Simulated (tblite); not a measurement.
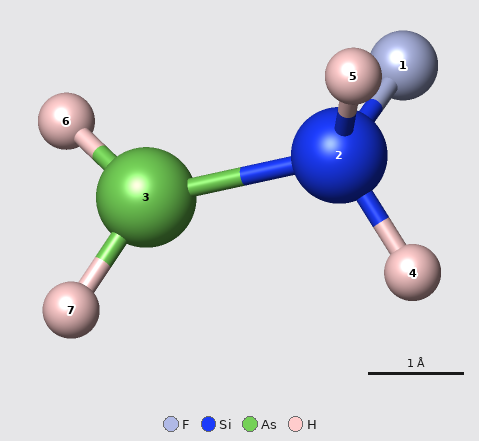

**Figure 1.** The starting structure (ball-and-stick view, seen at a tilt; atoms are numbered from 1 in the order of the input).

## Saddle-point search of SiAsH₄F

SiAsH₄F, computed with GFN2-xTB saddle search (eigenvector following) and harmonic vibrations, gas phase (tblite 0.8.0).

### The input
```
{"job": {"xc": "GFN2-xTB", "basis": "xTB", "kind": "saddle"}, "charge": 0, "multiplicity": 1}
F     -1.499349    -1.245432    -0.583577
Si    -0.965883     0.091147     0.136406
As     1.250171    -0.005155    -0.093010
H     -1.478875     1.235445    -0.604311
H     -1.573023    -0.048450     1.465302
H      2.118724    -1.170697    -0.202987
H      2.148235     1.143143    -0.117823
```

The first line tells a small driver script what to run in tblite; the rest is the geometry in Å.

Machine: 1 CPU thread, shared host.

Launch command:
```bash
OMP_NUM_THREADS=1 python <driver script> task.json out
```

### Log
```
step      E/eV     max force
  0    -295.75140   0.6214
  1    -295.77739   1.1032
  2    -295.77449   1.0255
  3    -295.76453   0.8675
  4    -295.78283   1.1205
  5    -295.80724   1.3756
  6    -295.83768   1.6140
  7    -295.87267   1.8266
  8    -295.90764   1.9894
  9    -295.94452   2.1322
 10    -295.98340   2.2490
 11    -296.02356   2.3438
 12    -296.06667   2.4190
 13    -296.10968   2.4727
 14    -296.15477   2.5054
 15    -296.20192   2.5203
 16    -296.24779   2.5022
 17    -296.31245   2.4554
 18    -296.38014   2.3574
 19    -296.48597   2.1607
 20    -296.63789   1.8185
 21    -296.87170   1.3207
 22    -297.09372   0.7244
 23    -297.25710   0.4039
 24    -297.34529   0.3652
 25    -297.39969   0.3563
 26    -297.45174   0.2634
 27    -297.48213   0.2135
 28    -297.49480   0.1460
 29    -297.49327   0.0854
 30    -297.48900   0.0925
 31    -297.48548   0.0343
 32    -297.48098   0.0595
 33    -297.47667   0.0568
 34    -297.47249   0.0574
 35    -297.46854   0.0553
 36    -297.46175   0.1010
 37    -297.46719   0.0279
 38    -297.46350   0.0448
 39    -297.46021   0.0643
 40    -297.45753   0.0666
 41    -297.45554   0.0351
 42    -297.45296   0.1045
 43    -297.45463   0.0140
 44    -297.45350   0.0340
 45    -297.45416   0.0085
 46    -297.45359   0.0085
 47    -297.45294   0.0206
 48    -297.45248   0.0251
 49    -297.45220   0.0257
 50    -297.45208   0.0257
 51    -297.45211   0.0030
lowest wavenumbers (cm-1): -65.8 151.8 362.6 405.0 592.1 626.7
```

### Trajectory as extended XYZ (Å, eV, eV/Å), 12 frames, from step=0 to step=51
```
7
Properties=species:S:1:pos:R:3:forces:R:3 step=0 energy=-295.75140
F    -1.4993   -1.2454   -0.5836    0.0230  -0.0030  -0.0100
Si   -0.9659    0.0911    0.1364    0.0030  -0.0070   0.2000
As    1.2502   -0.0052   -0.0930   -0.0720   0.0180  -0.6170
H    -1.4789    1.2354   -0.6043   -0.0010   0.0020  -0.0170
H    -1.5730   -0.0484    1.4653    0.0080   0.0120   0.0070
H     2.1187   -1.1707   -0.2030    0.0200  -0.0040   0.2140
H     2.1482    1.1431   -0.1178    0.0180  -0.0170   0.2250
7
Properties=species:S:1:pos:R:3:forces:R:3 step=4 energy=-295.78283
F    -1.5135   -1.2367   -0.5955    0.0600   0.0440   0.0220
Si   -0.9663    0.0892    0.1376   -0.0040  -0.0040   0.2500
As    1.2467   -0.0106   -0.1196   -0.0970   0.0270  -1.1160
H    -1.4795    1.2385   -0.6008    0.0420  -0.0440   0.0120
H    -1.5539   -0.0547    1.4691   -0.0760   0.0000   0.0720
H     2.1295   -1.1703   -0.1729    0.0350  -0.0080   0.3840
H     2.1371    1.1444   -0.1179    0.0400  -0.0140   0.3770
7
Properties=species:S:1:pos:R:3:forces:R:3 step=9 energy=-295.94452
F    -1.5062   -1.2311   -0.5991    0.0960   0.1180   0.0400
Si   -0.9691    0.0866    0.1621    0.0120   0.0090   0.4110
As    1.2376   -0.0091   -0.1950   -0.1160  -0.0100  -2.1290
H    -1.4500    1.2501   -0.5827    0.0450  -0.1070   0.0480
H    -1.5859   -0.0763    1.4715   -0.1330   0.0040   0.1580
H     2.1350   -1.1647   -0.1242    0.0610   0.0050   0.7510
H     2.1385    1.1445   -0.1325    0.0350  -0.0190   0.7210
7
Properties=species:S:1:pos:R:3:forces:R:3 step=13 energy=-296.10968
F    -1.4948   -1.2314   -0.5853    0.0900   0.1410   0.0470
Si   -0.9746    0.0857    0.1928    0.0870   0.0080   0.4140
As    1.2299   -0.0115   -0.2525   -0.0540  -0.0200  -2.4720
H    -1.4185    1.2490   -0.5812    0.0110  -0.1350   0.0930
H    -1.6433   -0.0766    1.4750   -0.1030   0.0200   0.1720
H     2.1568   -1.1534   -0.1257   -0.0030   0.0420   0.9000
H     2.1446    1.1382   -0.1231   -0.0280  -0.0550   0.8450
7
Properties=species:S:1:pos:R:3:forces:R:3 step=18 energy=-296.38014
F    -1.5021   -1.2094   -0.5618    0.0840   0.0560   0.0720
Si   -0.9852    0.0918    0.2497    0.2570  -0.0260   0.2130
As    1.2240   -0.0014   -0.3451    0.0770   0.0220  -2.3560
H    -1.3889    1.2083   -0.6217   -0.0530  -0.0970   0.2730
H    -1.7195   -0.0792    1.5012    0.0280   0.0940   0.0620
H     2.1939   -1.1280   -0.1478   -0.1880   0.0990   0.9120
H     2.1780    1.1180   -0.0745   -0.2050  -0.1480   0.8230
7
Properties=species:S:1:pos:R:3:forces:R:3 step=23 energy=-297.25710
F    -1.4302   -1.2739   -0.4972   -0.0300   0.0510  -0.0100
Si   -0.8557    0.0744    0.2028   -0.0600   0.1210  -0.2620
As    1.2827    0.0635   -0.7120    0.3500   0.0130  -0.0880
H    -1.4455    1.1893   -0.5715   -0.0740  -0.1190   0.0980
H    -1.6005    0.0175    1.4674    0.4000  -0.0320   0.0460
H     2.0046   -1.0990   -0.0660   -0.2910   0.1140   0.1660
H     2.0446    1.0283    0.1765   -0.2960  -0.1470   0.0520
7
Properties=species:S:1:pos:R:3:forces:R:3 step=27 energy=-297.48213
F    -1.3997   -1.2954   -0.4835   -0.0010   0.0590  -0.0010
Si   -0.8117    0.1157    0.0570   -0.1190   0.0190   0.0390
As    1.3587    0.1438   -0.7535    0.1100  -0.0080   0.0820
H    -1.6255    1.1212   -0.6383    0.0050  -0.0570   0.0500
H    -1.2082    0.0770    1.4724    0.1620  -0.0050  -0.1390
H     1.7553   -1.1183   -0.0389   -0.0460   0.0470   0.0240
H     1.9311    0.9561    0.3848   -0.1100  -0.0540  -0.0540
7
Properties=species:S:1:pos:R:3:forces:R:3 step=32 energy=-297.48098
F    -1.3260   -1.3354   -0.3578   -0.0020   0.0280  -0.0060
Si   -0.8079    0.1532    0.0134   -0.0170  -0.0140  -0.0080
As    1.3921    0.2673   -0.7185    0.0170  -0.0350   0.0450
H    -1.7237    1.0123   -0.7387    0.0160  -0.0030   0.0200
H    -1.0890    0.2417    1.4450    0.0040  -0.0160  -0.0100
H     1.6671   -1.1331   -0.2476   -0.0020   0.0410   0.0110
H     1.8873    0.7940    0.6042   -0.0160  -0.0010  -0.0530
7
Properties=species:S:1:pos:R:3:forces:R:3 step=37 energy=-297.46719
F    -1.2692   -1.3575   -0.2474   -0.0080  -0.0050  -0.0130
Si   -0.8101    0.1711    0.0175    0.0040   0.0010   0.0000
As    1.4006    0.3511   -0.6756   -0.0060   0.0020  -0.0180
H    -1.7428    0.9325   -0.8122   -0.0020   0.0120   0.0050
H    -1.1188    0.3541    1.4334    0.0030  -0.0110   0.0050
H     1.6460   -1.1057   -0.4269    0.0040  -0.0180   0.0210
H     1.8942    0.6544    0.7114    0.0040   0.0190   0.0000
7
Properties=species:S:1:pos:R:3:forces:R:3 step=41 energy=-297.45554
F    -1.2027   -1.3750   -0.1076    0.0000   0.0150  -0.0050
Si   -0.8114    0.1899    0.0243   -0.0080  -0.0070  -0.0020
As    1.4121    0.4440   -0.6095    0.0080  -0.0270   0.0210
H    -1.7521    0.8290   -0.8960    0.0060  -0.0010   0.0100
H    -1.1613    0.4880    1.4111    0.0030  -0.0080  -0.0070
H     1.6218   -1.0419   -0.6396   -0.0020   0.0210   0.0110
H     1.8934    0.4660    0.8173   -0.0080   0.0070  -0.0290
7
Properties=species:S:1:pos:R:3:forces:R:3 step=46 energy=-297.45359
F    -1.1823   -1.3776   -0.0600   -0.0010   0.0030  -0.0040
Si   -0.8112    0.1950    0.0272   -0.0010  -0.0020   0.0000
As    1.4161    0.4707   -0.5834    0.0010  -0.0070   0.0010
H    -1.7500    0.7931   -0.9212    0.0010   0.0020   0.0030
H    -1.1770    0.5304    1.4008    0.0010  -0.0040   0.0000
H     1.6143   -1.0106   -0.7057    0.0000   0.0020   0.0060
H     1.8900    0.3990    0.8423   -0.0010   0.0060  -0.0060
7
Properties=species:S:1:pos:R:3:forces:R:3 step=51 energy=-297.45211
F    -1.1402   -1.3792    0.0413    0.0000   0.0010   0.0000
Si   -0.8102    0.2047    0.0342   -0.0010   0.0000   0.0000
As    1.4248    0.5213   -0.5248    0.0010  -0.0020   0.0020
H    -1.7407    0.7160   -0.9711    0.0000   0.0000   0.0010
H    -1.2125    0.6177    1.3761    0.0000   0.0000  -0.0010
H     1.5987   -0.9348   -0.8389    0.0000   0.0020   0.0000
H     1.8801    0.2543    0.8832   -0.0010   0.0000  -0.0020
```

### Results in brief

```json
{"quantity": "outcome", "value": "converged"}
{"quantity": "total energy", "value": "−297.4521 eV"}
{"quantity": "point group", "value": "C1"}
{"quantity": "wall time", "value": "1.9 s"}
{"quantity": "peak memory", "value": "0.19 GiB"}
```

Hardware used: one thread of Intel Xeon at 2.8 GHz. The machine was shared with other jobs.
